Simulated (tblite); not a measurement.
# Geometry relaxation of C₄H₉N₂PSi (part 1 of 2)

The run: geometry relaxation of C₄H₉N₂PSi. Method and program: GFN2-xTB geometry optimisation, gas phase (tblite 0.8.0).

It belongs to a series of runs on one base structure; here: H on Si replaced by propynyl.

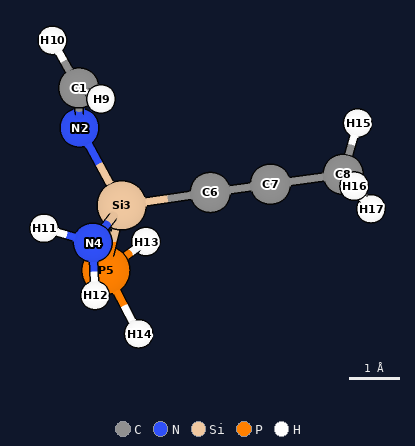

The starting structure (ball-and-stick view, seen at a tilt; atoms are numbered from 1 in the order of the input).

Results in brief:

```json
{"quantity": "outcome", "value": "converged"}
{"quantity": "total energy", "value": "−630.3908 eV"}
{"quantity": "hardware", "value": "1 CPU thread, shared host"}
{"quantity": "wall time", "value": "3.2 s"}
{"quantity": "peak memory", "value": "0.18 GiB"}
```

The input:
```
{"job": {"kind": "relax", "xc": "GFN2-xTB", "basis": "xTB"}, "charge": 0, "multiplicity": 1}
C     -1.524800     2.304100    -0.471000
N     -1.637800     1.124700    -0.953600
Si    -1.088000    -0.202100     0.121900
N     -1.817000    -0.023500     1.716400
P     -1.601300    -2.146900    -0.823000
C      0.706100    -0.145700     0.349700
C      1.919800    -0.124100     0.493400
C      3.389500    -0.102500     0.665900
H     -1.143500     2.522900     0.520000
H     -1.872700     3.117600    -1.132800
H     -2.732300     0.476700     1.671900
H     -1.961900    -0.947800     2.218500
H     -0.691000    -2.303100    -1.963100
H     -1.187700    -3.191700     0.113000
H      3.864200     0.587700    -0.066200
H      3.545300     0.186700     1.728700
H      3.826100    -1.121200     0.449800
```

The first line tells a small driver script what to run in tblite; the rest is the geometry in Å.

Command:
```bash
OMP_NUM_THREADS=1 python <driver script> task.json out
```

The program's output:
```
step      E/eV     max force
  0    -629.48184    2.932
  1    -629.69363    4.758
  2    -629.84266    3.319
  3    -629.98532    1.761
  4    -630.07521    0.756
  5    -630.14885    0.675
  6    -630.19087    0.425
  7    -630.20118    0.313
  8    -630.21171    0.193
  9    -630.21650    0.172
 10    -630.22145    0.211
 11    -630.22561    0.194
 12    -630.22959    0.162
 13    -630.23265    0.120
 14    -630.23521    0.118
 15    -630.23720    0.107
 16    -630.23860    0.083
 17    -630.23969    0.084
 18    -630.24072    0.081
 19    -630.24176    0.079
 20    -630.24288    0.103
 21    -630.24430    0.118
 22    -630.24625    0.124
 23    -630.24862    0.116
 24    -630.25063    0.092
 25    -630.25184    0.065
 26    -630.25266    0.065
 27    -630.25357    0.084
 28    -630.25463    0.073
 29    -630.25551    0.067
 30    -630.25606    0.064
 31    -630.25655    0.055
 32    -630.25718    0.066
 33    -630.25792    0.066
 34    -630.25858    0.055
 35    -630.25905    0.056
 36    -630.25947    0.057
 37    -630.25997    0.069
 38    -630.26051    0.068
 39    -630.26091    0.063
 40    -630.26117    0.044
 41    -630.26136    0.038
 42    -630.26153    0.034
 43    -630.26167    0.035
 44    -630.26177    0.030
 45    -630.26186    0.027
 46    -630.26197    0.031
 47    -630.26214    0.039
 48    -630.26232    0.043
 49    -630.26248    0.029
 50    -630.26260    0.021
 51    -630.26270    0.026
 52    -630.26282    0.038
 53    -630.26300    0.046
 54    -630.26323    0.040
 55    -630.26345    0.030
 56    -630.26368    0.034
 57    -630.26398    0.050
 58    -630.26457    0.067
 59    -630.26582    0.128
 60    -630.26697    0.221
 61    -630.26900    0.168
 62    -630.27214    0.225
 63    -630.26344    0.980
 64    -630.27651    0.335
 65    -630.27951    0.138
 66    -630.28343    0.181
 67    -630.28044    0.790
 68    -630.29057    0.171
 69    -630.29295    0.171
 70    -630.29777    0.307
 71    -630.30034    0.202
 72    -630.30606    0.115
 73    -630.31020    0.275
 74    -630.31402    0.187
 75    -630.31643    0.136
 76    -630.32104    0.440
 77    -630.32195    0.513
 78    -630.32589    0.298
 79    -630.32823    0.241
 80    -630.33060    0.196
 81    -630.33303    0.139
 82    -630.33533    0.105
 83    -630.33844    0.159
 84    -630.32713    0.959
 85    -630.34192    0.168
 86    -630.34374    0.177
 87    -630.34169    0.671
 88    -630.34786    0.142
 89    -630.34912    0.104
 90    -630.35159    0.225
 91    -630.35289    0.080
 92    -630.35442    0.066
 93    -630.35498    0.070
 94    -630.35586    0.051
 95    -630.35646    0.056
 96    -630.35697    0.081
 97    -630.35722    0.031
 98    -630.35734    0.026
 99    -630.35748    0.029
100    -630.35763    0.032
101    -630.35779    0.031
102    -630.35797    0.046
103    -630.35815    0.039
104    -630.35838    0.086
105    -630.35865    0.063
106    -630.35905    0.040
107    -630.35919    0.082
108    -630.35940    0.044
109    -630.35972    0.036
110    -630.35987    0.040
111    -630.36006    0.038
112    -630.36020    0.054
113    -630.36040    0.063
114    -630.36069    0.059
115    -630.36115    0.058
116    -630.36163    0.038
117    -630.36200    0.038
118    -630.36226    0.051
119    -630.36259    0.057
120    -630.36315    0.060
121    -630.36357    0.138
122    -630.36448    0.069
123    -630.36490    0.044
124    -630.36531    0.036
125    -630.36547    0.036
126    -630.36573    0.037
127    -630.36584    0.022
128    -630.36592    0.024
129    -630.36604    0.033
130    -630.36624    0.039
131    -630.36650    0.050
132    -630.36670    0.038
133    -630.36680    0.030
134    -630.36688    0.038
135    -630.36695    0.027
136    -630.36713    0.026
137    -630.36725    0.031
138    -630.36746    0.040
139    -630.36765    0.041
140    -630.36784    0.031
141    -630.36799    0.031
142    -630.36806    0.046
143    -630.36814    0.027
144    -630.36818    0.017
145    -630.36823    0.015
146    -630.36828    0.016
147    -630.36835    0.020
148    -630.36842    0.017
149    -630.36848    0.013
150    -630.36852    0.012
151    -630.36855    0.013
152    -630.36858    0.013
153    -630.36860    0.014
154    -630.36863    0.015
155    -630.36866    0.016
156    -630.36871    0.016
157    -630.36878    0.032
158    -630.36891    0.049
159    -630.36914    0.066
160    -630.36962    0.094
161    -630.37002    0.124
162    -630.37115    0.181
163    -630.37185    0.064
164    -630.37243    0.058
165    -630.37206    0.208
166    -630.37265    0.063
167    -630.37269    0.135
168    -630.37293    0.048
169    -630.37302    0.044
170    -630.37321    0.069
171    -630.37332    0.053
172    -630.37339    0.035
173    -630.37344    0.025
174    -630.37353    0.026
175    -630.37367    0.024
176    -630.37383    0.055
177    -630.37405    0.046
178    -630.37429    0.068
179    -630.37479    0.098
180    -630.37504    0.067
181    -630.37573    0.129
182    -630.37658    0.075
183    -630.37733    0.210
184    -630.37847    0.155
185    -630.37934    0.117
186    -630.37939    0.338
187    -630.38056    0.111
188    -630.38121    0.098
189    -630.38222    0.176
190    -630.38307    0.194
191    -630.38428    0.065
192    -630.38468    0.161
193    -630.38525    0.039
194    -630.38560    0.056
195    -630.38590    0.071
196    -630.38615    0.056
197    -630.38644    0.050
198    -630.38668    0.049
199    -630.38691    0.062
200    -630.38719    0.076
201    -630.38754    0.090
202    -630.38793    0.092
203    -630.38829    0.098
204    -630.38875    0.041
205    -630.38911    0.034
206    -630.38933    0.036
207    -630.38962    0.035
208    -630.38986    0.035
209    -630.39003    0.044
210    -630.39013    0.061
211    -630.39023    0.028
212    -630.39030    0.041
213    -630.39038    0.019
214    -630.39042    0.018
215    -630.39045    0.018
216    -630.39047    0.023
217    -630.39049    0.023
218    -630.39051    0.023
219    -630.39054    0.019
220    -630.39058    0.023
221    -630.39061    0.025
222    -630.39065    0.022
223    -630.39068    0.018
224    -630.39070    0.013
225    -630.39072    0.011
226    -630.39074    0.012
227    -630.39076    0.009
```

Trajectory as extended XYZ (Å, eV, eV/Å), 13 of the 228 frames kept, from step=0 to step=227:
```
17
Properties=species:S:1:pos:R:3:forces:R:3 step=0 energy=-629.48184
C    -1.5248    2.3041   -0.4710   -0.6410  -1.2700  -1.5510
N    -1.6378    1.1247   -0.9536    0.5470   0.9280   1.6180
Si   -1.0880   -0.2021    0.1219   -0.7140   0.1560  -0.1250
N    -1.8170   -0.0235    1.7164   -1.1600  -0.9840   0.0730
P    -1.6013   -2.1469   -0.8230   -0.6260  -1.2350  -0.9110
C     0.7061   -0.1457    0.3497    2.8690   0.2890   0.5290
C     1.9198   -0.1241    0.4934   -0.4970  -0.0830  -0.3650
C     3.3895   -0.1025    0.6659   -0.5950  -0.5390  -0.2000
H    -1.1435    2.5229    0.5200    0.0010   0.2400  -0.0400
H    -1.8727    3.1176   -1.1328    0.2850  -0.2290   0.5550
H    -2.7323    0.4767    1.6719    1.0300  -0.6740   0.2490
H    -1.9619   -0.9478    2.2185    0.1630   1.6340  -0.7640
H    -0.6910   -2.3031   -1.9631   -0.3710   0.0740   1.4780
H    -1.1877   -3.1917    0.1130    0.3230   1.1260  -0.8600
H     3.8642    0.5877   -0.0662   -0.4090  -0.2230   0.7330
H     3.5453    0.1867    1.7287    0.3310  -0.1400  -0.8520
H     3.8261   -1.1212    0.4498   -0.5360   0.9310   0.4330
17
Properties=species:S:1:pos:R:3:forces:R:3 step=19 energy=-630.24176
C    -1.5385    2.2735   -0.4987   -0.0050   0.0320  -0.0350
N    -1.5900    1.0829   -0.8682   -0.0050  -0.0070   0.0150
Si   -1.0884   -0.2803    0.1073    0.0500   0.0170   0.0040
N    -1.8422   -0.1097    1.6613   -0.0100   0.0010   0.0390
P    -1.7560   -2.1658   -0.9288   -0.0420   0.0600   0.0120
C     0.7451   -0.2187    0.3866   -0.0340   0.0160   0.0280
C     1.9438   -0.1578    0.4964    0.0070  -0.0260   0.0270
C     3.3793   -0.1127    0.6678   -0.0750  -0.0180  -0.0150
H    -1.1569    2.6133    0.4678    0.0060   0.0040   0.0130
H    -1.8924    3.0556   -1.1645   -0.0210  -0.0140  -0.0570
H    -2.6809    0.4468    1.6975   -0.0010  -0.0060   0.0280
H    -1.9492   -0.9201    2.2500    0.0200  -0.0140  -0.0180
H    -0.6826   -2.2375   -1.7945    0.0310   0.0030   0.0110
H    -1.1266   -2.9469    0.0249    0.0100  -0.0480  -0.0460
H     3.8143    0.6037   -0.0299    0.0040  -0.0360   0.0250
H     3.6202    0.1888    1.6880    0.0130  -0.0170  -0.0450
H     3.7939   -1.1032    0.4764    0.0530   0.0540   0.0130
17
Properties=species:S:1:pos:R:3:forces:R:3 step=38 energy=-630.26051
C    -1.5596    2.2916   -0.5680    0.0040  -0.0090  -0.0120
N    -1.5888    1.0717   -0.8200   -0.0350  -0.0480  -0.0300
Si   -1.0820   -0.2671    0.1776    0.0260  -0.0090   0.0040
N    -1.8338   -0.1460    1.7369    0.0010   0.0120   0.0180
P    -1.7591   -2.0857   -0.9735   -0.0370   0.0560   0.0100
C     0.7487   -0.2265    0.4737    0.0060  -0.0070  -0.0030
C     1.9514   -0.2022    0.5512    0.0350   0.0230   0.0130
C     3.3913   -0.1348    0.6764   -0.0260  -0.0020  -0.0010
H    -1.1785    2.7321    0.3570    0.0150   0.0210   0.0250
H    -1.9373    2.9926   -1.3093    0.0000  -0.0010   0.0010
H    -2.6794    0.3971    1.8008   -0.0040  -0.0190   0.0110
H    -1.9205   -0.9790    2.2974   -0.0010   0.0120  -0.0190
H    -0.6589   -2.1226   -1.8066    0.0240  -0.0080  -0.0140
H    -1.1867   -2.9691   -0.0759    0.0270  -0.0070   0.0060
H     3.7834    0.5904   -0.0375    0.0130  -0.0280   0.0050
H     3.6665    0.1796    1.6834   -0.0200  -0.0130  -0.0090
H     3.8362   -1.1102    0.4761   -0.0280   0.0270  -0.0050
17
Properties=species:S:1:pos:R:3:forces:R:3 step=57 energy=-630.26398
C    -1.5675    2.2828   -0.6034   -0.0040   0.0080   0.0180
N    -1.6399    1.0566   -0.8123   -0.0230  -0.0250   0.0220
Si   -1.0849   -0.2527    0.1985   -0.0030  -0.0080   0.0260
N    -1.8244   -0.1541    1.7677   -0.0150   0.0060  -0.0120
P    -1.7563   -2.0559   -0.9738    0.0320   0.0060   0.0070
C     0.7448   -0.1826    0.4966    0.0010  -0.0200  -0.0160
C     1.9484   -0.1687    0.5654    0.0000  -0.0130  -0.0060
C     3.3889   -0.1445    0.6855    0.0080  -0.0020  -0.0010
H    -1.1204    2.7405    0.2826    0.0330   0.0350   0.0130
H    -1.9772    2.9695   -1.3393   -0.0150   0.0180  -0.0220
H    -2.6971    0.3440    1.8360   -0.0070   0.0170  -0.0140
H    -1.8832   -0.9974    2.3168    0.0270  -0.0020  -0.0160
H    -0.6642   -2.0560   -1.8213   -0.0100  -0.0240  -0.0050
H    -1.1599   -2.9529   -0.1045    0.0160  -0.0050  -0.0080
H     3.8117    0.5625   -0.0280   -0.0180   0.0200   0.0020
H     3.6760    0.1542    1.6933   -0.0040   0.0040   0.0030
H     3.7982   -1.1334    0.4797   -0.0170  -0.0170   0.0090
17
Properties=species:S:1:pos:R:3:forces:R:3 step=76 energy=-630.32104
C    -1.6079    2.3223   -0.7414   -0.0170  -0.2550   0.0760
N    -1.9518    1.1328   -0.5527    0.2150   0.3820   0.0350
Si   -1.1356   -0.1693    0.2600   -0.0210   0.0720  -0.0240
N    -1.8262   -0.1971    1.8494   -0.0150  -0.0140  -0.0060
P    -1.6492   -2.0197   -0.9411   -0.0020   0.0650  -0.0010
C     0.6958   -0.0761    0.5461   -0.0100  -0.0190  -0.0390
C     1.8964   -0.1587    0.6187    0.0120   0.0490  -0.0530
C     3.3346   -0.2307    0.7433   -0.0160  -0.0460   0.0320
H    -0.6505    2.7664   -0.4210   -0.2310  -0.1630  -0.1190
H    -2.2961    2.9965   -1.2564    0.1010  -0.1110   0.0720
H    -2.7976    0.0597    1.9281    0.0190  -0.0130   0.0200
H    -1.6416   -1.0167    2.4074   -0.0580   0.0300  -0.0140
H    -0.7070   -1.8243   -1.9344    0.0060   0.0280  -0.0040
H    -0.7795   -2.8036   -0.2036   -0.0090  -0.0390   0.0010
H     3.8178    0.4449    0.0364   -0.0460  -0.0100   0.0400
H     3.6265    0.0356    1.7582    0.0480   0.0460   0.0060
H     3.6648   -1.2499    0.5425    0.0240  -0.0020  -0.0240
```

Hardware used: one thread of Arm Neoverse N1. The machine was shared with other jobs.
